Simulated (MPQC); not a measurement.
# KCl (SMILES [Cl][K]): levels of theory compared

Aim: a comparison of 6 runs (HF/STO-3G, HF/def2-SVP, PBE0/3-21G, PBE0/def2-SVP, SVWN5/6-31G*, B3LYP/def2-TZVP) of KCl. 

The calculation is run with MPQC 2.3.1.

1 further run of the same task is left out (set aside as unsound or not needed).

## Step 1: Starting point

KCl: 2 atoms, total charge 0, spin state singlet. SMILES: `[Cl][K]`. Geometry: a GFN2-xTB relaxation, a rough one for these elements and not checked as a minimum.

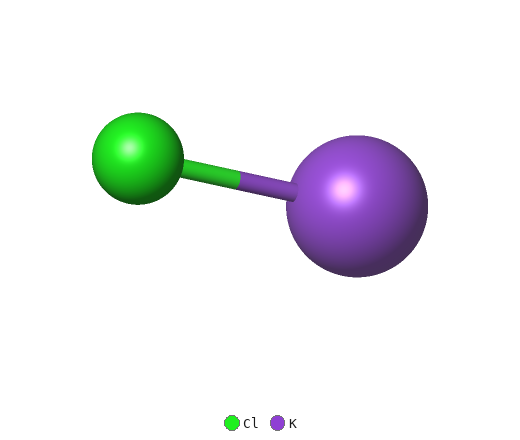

The structure, seen from a chosen angle (chlorine green, potassium purple).

## Step 2: Energy and gradient at HF/STO-3G (run 1)

The input, run.in:

```
% emacs should use -*- KeyVal -*- mode
molecule<Molecule>: (
   symmetry = c1
   unit = angstrom
   { atoms geometry } = {
      Cl [ 1.097730 -0.389650 0.553160 ]
      K  [ -1.097730 0.389650 -0.553160 ]
   }
)
basis<GaussianBasisSet>: (
   name = "STO-3G"
   molecule = $:molecule
   basisdir = "."
   puream = yes
)
mpqc: (
   checkpoint = no
   savestate = no
   restart = no
   do_energy = yes
   do_gradient = yes
   optimize = no
   mole<CLHF>: (
      molecule = $:molecule
      basis = $:basis
      total_charge = 0
      memory = 1000000000
      print_evals = yes
      maxiter = 120
      value_accuracy = 1e-08
      guess_wavefunction<ExtendedHuckelWfn>: (
         molecule = $:molecule
         total_charge = 0
         multiplicity = 1
         basis<GaussianBasisSet>: (
            name = "STO-3G"
            molecule = $:molecule
         )
      )
   )
)
```

The basis set STO-3G is read from a file made from the Basis Set Exchange's data (not shown).

Command:

```console
mpqc run.in > run.out
```

Log:

```text
MPQC: Massively Parallel Quantum Chemistry
[...]
  CLSCF::init: total charge = 0
[...]
  nbasis = 22
[...]
  iter     1 energy = -1028.0830600069 delta = 5.29221e-01
[...]
  LUMO is    19   A =   0.149835
  total scf energy = -1047.7369960917
[...]
Value of the MolecularEnergy: -1047.7369960917
  Gradient of the MolecularEnergy:
      1   -0.0157923477
      2    0.0056056483
      3   -0.0079579633
      4    0.0157923477
      5   -0.0056056483
      6    0.0079579633
  Function Parameters:
    value_accuracy    = 7.963104e-09 (1.000000e-08) (computed)
    gradient_accuracy = 7.963104e-07 (1.000000e-06) (computed)
    hessian_accuracy  = 0.000000e+00 (1.000000e-04)
[...]
      symmetry = c1
[...]
```

Run time: 0.14 s. Hardware: 1 thread of Arm Neoverse V2, shared host.

## Step 3: Energy and forces at HF/def2-SVP (run 2)

The input, mol.in:

```
% ClK
molecule<Molecule>: (
   symmetry = c1
   unit = bohr
   { atoms geometry } = {
      Cl [ 2.07440906 -0.73633178 1.04532090 ]
      K  [ -2.07440906 0.73633178 -1.04532090 ]
   }
)
basis<GaussianBasisSet>: (
   name = "def2-SVP"
   molecule = $:molecule
   basisdir = "."
   puream = yes
)
mpqc: (
   checkpoint = no
   savestate = no
   restart = no
   do_energy = yes
   do_gradient = yes
   optimize = no
   mole<CLHF>: (
      molecule = $:molecule
      basis = $:basis
      total_charge = 0
      memory = 1000000000
      print_evals = yes
      maxiter = 120
      value_accuracy = 1e-08
      guess_wavefunction<CLHF>: (
         molecule = $:molecule
         total_charge = 0
         memory = 1000000000
         value_accuracy = 1e-3
         basis<GaussianBasisSet>: (
            name = "MINI (Huzinaga)"
            molecule = $:molecule
         )
      )
   )
)
```

The basis set def2-SVP is read from a file made from the Basis Set Exchange's data (not shown).

Command:

```console
mpqc mol.in > mol.out
```

Log:

```text
MPQC: Massively Parallel Quantum Chemistry
[...]
      CLSCF::init: total charge = 0
[...]
      nbasis = 19
[...]
      iter     1 energy = -1053.6208477378 delta = 6.80370e-01
[...]
  LUMO is    19   A =  -0.003788
  total scf energy = -1058.5076353675
[...]
Value of the MolecularEnergy: -1058.5076353675
  Gradient of the MolecularEnergy:
      1   -0.0157903766
      2    0.0056049486
      3   -0.0079569700
      4    0.0157903766
      5   -0.0056049486
      6    0.0079569700
  Function Parameters:
    value_accuracy    = 5.142050e-09 (1.000000e-08) (computed)
    gradient_accuracy = 5.142050e-07 (1.000000e-06) (computed)
    hessian_accuracy  = 0.000000e+00 (1.000000e-04)
[...]
      symmetry = c1
[...]
```

Run time: 0.48 s. Hardware: 1 thread of Arm Neoverse V2, shared host.

Runs 3 to 5 aren't shown in full; the table further down has their settings and results.

## Step 4: Energy and forces at B3LYP/def2-TZVP (run 6)

The input, job.in:

```
% ClK
molecule<Molecule>: (
  symmetry = c1
  unit = bohr
  { atoms geometry } = {
    Cl [ 2.07440906    -0.73633178     1.04532090 ]
    K  [ -2.07440906     0.73633178    -1.04532090 ]
  }
)
basis<GaussianBasisSet>: (
  name = "def2-TZVP"
  molecule = $:molecule
  basisdir = "."
  puream = yes
)
mpqc: (
  checkpoint = no
  savestate = no
  restart = no
  do_energy = yes
  do_gradient = yes
  optimize = no
  mole<CLKS>: (
    molecule = $:molecule
    basis = $:basis
    total_charge = 0
    memory = 1000000000
    print_evals = yes
    maxiter = 120
    value_accuracy = 1e-08
    functional<StdDenFunctional>: ( name = "B3LYP" )
    integrator<RadialAngularIntegrator>: ( grid = xfine )
    guess_wavefunction<CLHF>: (
      molecule = $:molecule
      total_charge = 0
      memory = 1000000000
      value_accuracy = 1e-3
      basis<GaussianBasisSet>: (
        name = "STO-3G"
        molecule = $:molecule
      )
    )
  )
)
```

The basis set def2-TZVP is read from a file made from the Basis Set Exchange's data (not shown).

Command:

```console
mpqc job.in > job.out
```

Log:

```text
MPQC: Massively Parallel Quantum Chemistry
[...]
      CLSCF::init: total charge = 0
[...]
      nbasis = 22
[...]
      iter     1 energy = -1047.1475502044 delta = 5.54807e-01
[...]
  WARNING: BeckeIntegrationWeight usually uses the atomic maximum
           probability radius, however this is not available for
[...]
  Integrated electron density error = 0.023018965899
  iter     1 energy = -1059.6958415494 delta = 1.49548e-01
[...]
  Integrated electron density error = 0.000024483461
  iter    20 energy = -1060.2428748424 delta = 5.15627e-07
  Integrated electron density error = 0.000024483454
  iter    21 energy = -1060.2428748424 delta = 5.04543e-08
  Integrated electron density error = 0.000024483456
  iter    22 energy = -1060.2428748424 delta = 2.14995e-08
[...]
  LUMO is    19   A =  -0.056153
  total scf energy = -1060.2428748424
[...]
  Integrated electron density error = 0.000024464603
  Total Gradient:
[...]
Value of the MolecularEnergy: -1060.2428748424
  Gradient of the MolecularEnergy:
      1   -0.0129065398
      2    0.0045282947
      3   -0.0064439314
      4    0.0129065398
      5   -0.0045282947
      6    0.0064439314
  Closed Shell Kohn-Sham (CLKS) Parameters:
    Function Parameters:
      value_accuracy    = 2.066023e-09 (1.000000e-08) (computed)
      gradient_accuracy = 2.066023e-07 (1.000000e-06) (computed)
      hessian_accuracy  = 0.000000e+00 (1.000000e-04)
[...]
        symmetry = c1
[...]
```

It took 27 s on 1 thread of Arm Neoverse V2, shared host; peak memory 0.53 GiB.

## Step 5: All runs side by side

```csv
run,level,starting guess,integration grid,energy (Eh),HOMO energy (eV),LUMO energy (eV),HOMO–LUMO gap (eV),wall time
1,HF/STO-3G,huckel STO-3G,–,-1047.736996,-6.08,4.08,10.15,0.14 s
2,HF/def2-SVP,MINI (Huzinaga),–,-1058.507635,-8.77,-0.10,8.67,0.48 s
3,PBE0/3-21G,STO-2G,xfine,-1054.641101,-5.61,-1.59,4.02,6.3 s
4,PBE0/def2-SVP,huckel STO-3G,xfine,-1059.649291,-5.68,-1.29,4.39,9.3 s
5,SVWN5/6-31G* (spherical functions),STO-3G,xfine,-1056.924592,-5.02,-1.69,3.34,9.6 s
6,B3LYP/def2-TZVP,STO-3G,xfine,-1060.242875,-5.87,-1.53,4.35,27 s
```

## Step 6: Summary of results

| quantity | value |
| --- | --- |
| run 6: total energy | -1060.24287 Eh |
| run 6: HOMO energy | -5.87 eV |
| run 6: LUMO energy | -1.53 eV |
| run 6: HOMO–LUMO gap | 4.35 eV |
| run 6: largest force on an atom | 0.777 eV/Å |

What this shows: The HOMO–LUMO gap runs from 3.34 eV (SVWN5/6-31G*) to 10.15 eV (HF/STO-3G). The two ends differ in method and basis. Totals of different functionals can't be ranked against each other. In run 1 the basis is minimal, so the values are rough. All runs together took 53 s, the longest 27 s.
